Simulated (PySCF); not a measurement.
## Geometry relaxation, with input and output: GaCl4 (charge −1)

System: GaCl4, charge −1, SMILES [Cl][Ga-]([Cl])([Cl])[Cl].
Method: PBE0-D3(BJ)/def2-SVP geometry optimisation, gas phase (PySCF 2.14.0).

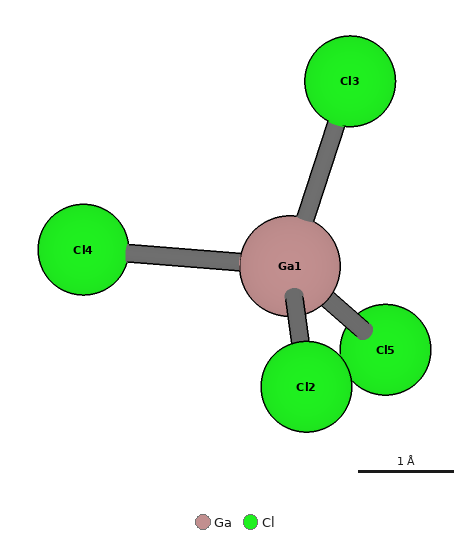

Figure 1. The starting structure (ball-and-stick view, seen at a tilt; atoms are numbered from 1 in the order of the input). Sticks mark near contacts.

## Input
```
{"job": {"xc": "PBE0", "basis": "def2-SVP", "d3": "d3bj", "grid": 1, "maxiter": 30, "shake": 0.03, "kind": "geom"}, "charge": -1, "multiplicity": 1}
Ga     0.061660    -0.077100     0.012300
Cl    -0.006700    -0.030290     2.164660
Cl     1.983470     0.003810    -0.759160
Cl    -0.931350     1.782710    -0.715340
Cl    -1.032230    -1.789610    -0.764570
```

The first line tells a small driver script what to run in PySCF; the rest is the geometry in Å.

Machine: 1 CPU thread, shared host.

Run as:
```bash
OMP_NUM_THREADS=1 python <driver script> task.json out
```

## The program's output
```
step   0  E = -3764.31372898  max force = 0.042053
step   1  E = -3764.31976238  max force = 0.014047
step   2  E = -3764.32058163  max force = 0.004405
step   3  E = -3764.32066102  max force = 0.000601
step   4  E = -3764.32066515  max force = 0.000450
step   5  E = -3764.32066079  max force = 0.001530
step   6  E = -3764.32066070  max force = 0.001614
step   7  E = -3764.32066657  max force = 0.001308
step   8  E = -3764.32067323  max force = 0.000885
step   9  E = -3764.32067880  max force = 0.000283
optimisation converged
```

## Trajectory as extended XYZ (Å, eV, eV/Å), 10 frames, from step=0 to step=9
```
5
Properties=species:S:1:pos:R:3:forces:R:3 step=0 energy=-102432.19398
Ga    0.0617   -0.0771    0.0123   -1.9112   0.6439   0.0419
Cl   -0.0067   -0.0303    2.1647    0.0380  -0.0853   0.7933
Cl    1.9835    0.0038   -0.7592    2.1625  -0.0980  -0.7026
Cl   -0.9314    1.7827   -0.7153   -0.0903  -0.0323   0.0097
Cl   -1.0322   -1.7896   -0.7646   -0.1990  -0.4284  -0.1423
5
Properties=species:S:1:pos:R:3:forces:R:3 step=1 energy=-102432.35816
Ga    0.0420   -0.0464   -0.0004   -0.7223   0.3611  -0.0625
Cl   -0.0169   -0.0416    2.1904    0.0524  -0.0391   0.1883
Cl    2.0634   -0.0273   -0.7537    0.5958  -0.0593  -0.1393
Cl   -0.9705    1.8035   -0.7281    0.0772  -0.1703   0.0525
Cl   -1.0431   -1.7987   -0.7704   -0.0031  -0.0924  -0.0390
5
Properties=species:S:1:pos:R:3:forces:R:3 step=2 energy=-102432.38045
Ga    0.0235   -0.0281   -0.0071   -0.2265   0.0947  -0.0057
Cl   -0.0193   -0.0479    2.1974    0.0236  -0.0126   0.0089
Cl    2.0910   -0.0411   -0.7328    0.1293  -0.0121  -0.0113
Cl   -0.9805    1.8067   -0.7372    0.0445  -0.0778   0.0189
Cl   -1.0397   -1.8000   -0.7824    0.0291   0.0078  -0.0108
5
Properties=species:S:1:pos:R:3:forces:R:3 step=3 energy=-102432.38261
Ga    0.0138   -0.0217   -0.0085   -0.0309  -0.0105   0.0179
Cl   -0.0234   -0.0531    2.1984    0.0010  -0.0040  -0.0205
Cl    2.0993   -0.0419   -0.7154    0.0034   0.0040   0.0129
Cl   -0.9826    1.8053   -0.7423    0.0064  -0.0099  -0.0033
Cl   -1.0324   -1.7992   -0.7943    0.0201   0.0205  -0.0070
5
Properties=species:S:1:pos:R:3:forces:R:3 step=4 energy=-102432.38272
Ga    0.0107   -0.0206   -0.0079    0.0192  -0.0231   0.0146
Cl   -0.0303   -0.0580    2.1982   -0.0090  -0.0028  -0.0132
Cl    2.1024   -0.0384   -0.7030   -0.0156   0.0058   0.0132
Cl   -0.9829    1.8043   -0.7449   -0.0049   0.0070  -0.0064
Cl   -1.0252   -1.7977   -0.8045    0.0103   0.0132  -0.0081
5
Properties=species:S:1:pos:R:3:forces:R:3 step=5 energy=-102432.38260
Ga    0.0068   -0.0199   -0.0060    0.0787  -0.0208  -0.0009
Cl   -0.0539   -0.0722    2.1977   -0.0249  -0.0033   0.0062
Cl    2.1103   -0.0273   -0.6714   -0.0282   0.0053   0.0086
Cl   -0.9826    1.8022   -0.7499   -0.0167   0.0238  -0.0057
Cl   -1.0057   -1.7933   -0.8325   -0.0088  -0.0049  -0.0082
5
Properties=species:S:1:pos:R:3:forces:R:3 step=6 energy=-102432.38260
Ga    0.0068   -0.0201   -0.0045    0.0830  -0.0050  -0.0139
Cl   -0.0795   -0.0860    2.1969   -0.0291  -0.0052   0.0171
Cl    2.1181   -0.0174   -0.6449   -0.0208   0.0031   0.0043
Cl   -0.9811    1.8015   -0.7526   -0.0149   0.0236  -0.0017
Cl   -0.9894   -1.7884   -0.8569   -0.0182  -0.0166  -0.0057
5
Properties=species:S:1:pos:R:3:forces:R:3 step=7 energy=-102432.38276
Ga    0.0081   -0.0203   -0.0047    0.0672  -0.0030  -0.0121
Cl   -0.0810   -0.0861    2.1968   -0.0249  -0.0052   0.0140
Cl    2.1186   -0.0171   -0.6459   -0.0177   0.0024   0.0049
Cl   -0.9811    1.8016   -0.7521   -0.0109   0.0197  -0.0010
Cl   -0.9898   -1.7886   -0.8562   -0.0137  -0.0139  -0.0059
5
Properties=species:S:1:pos:R:3:forces:R:3 step=8 energy=-102432.38294
Ga    0.0099   -0.0204   -0.0051    0.0455  -0.0016  -0.0085
Cl   -0.0832   -0.0863    2.1967   -0.0190  -0.0050   0.0089
Cl    2.1194   -0.0167   -0.6475   -0.0135   0.0017   0.0059
Cl   -0.9810    1.8018   -0.7513   -0.0055   0.0142  -0.0001
Cl   -0.9902   -1.7889   -0.8550   -0.0076  -0.0093  -0.0062
5
Properties=species:S:1:pos:R:3:forces:R:3 step=9 energy=-102432.38309
Ga    0.0122   -0.0205   -0.0056    0.0146   0.0001  -0.0033
Cl   -0.0862   -0.0865    2.1966   -0.0109  -0.0048   0.0023
Cl    2.1200   -0.0163   -0.6497   -0.0049   0.0008   0.0066
Cl   -0.9807    1.8025   -0.7500    0.0013   0.0061   0.0009
Cl   -0.9905   -1.7896   -0.8534    0.0000  -0.0023  -0.0065
```

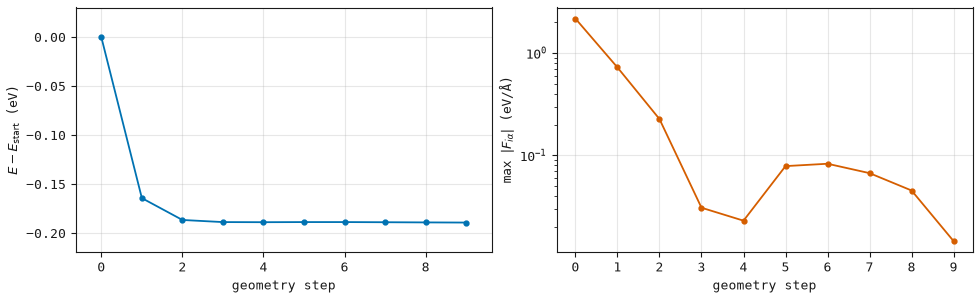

Figure 2. Progress of the relaxation, step by step (steps are counted from 0).

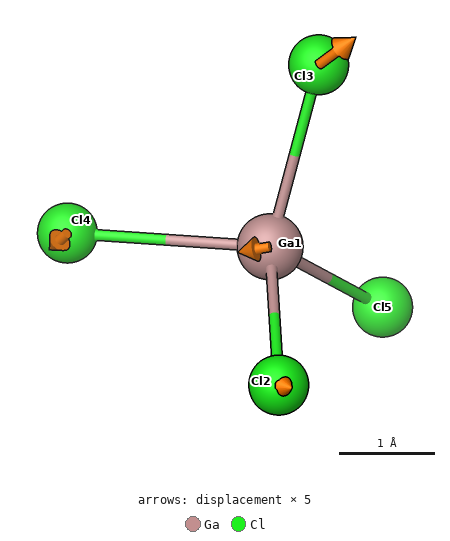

Figure 3. The starting structure with the displacements as orange arrows, magnified 5 times (ball-and-stick view, seen at a tilt). The two geometries are laid on each other by the best rigid fit. The largest move after the best rigid fit is that of Cl3, 0.11 Å. By element the largest moves are Cl 0.11 Å, Ga 0.08 Å. Among the contacts that change: Ga1–Cl3 2.072 → 2.204 Å, Ga1–Cl2 2.154 → 2.205 Å, Ga1–Cl5 2.176 → 2.203 Å, Ga1–Cl4 2.230 → 2.205 Å. Among the angles that change: Cl3–Ga1–Cl4 105.0° → 109.3°, Cl2–Ga1–Cl3 113.6° → 109.5°, Cl2–Ga1–Cl4 107.1° → 110.0°. Over 9 geometry steps the energy falls by 0.189 eV. Largest force component: 2.2 eV/Å at the start, 0.015 eV/Å at the end. (Atoms are counted from 1 in the order of the input.)

## Summary

```tsv
quantity	value
outcome	converged
total energy	−3764.320679 hartree
point group	Td
wall time	50 s
peak memory	0.4 GiB
```

Hardware used: one thread of Arm Neoverse V2. The machine was shared with other jobs.
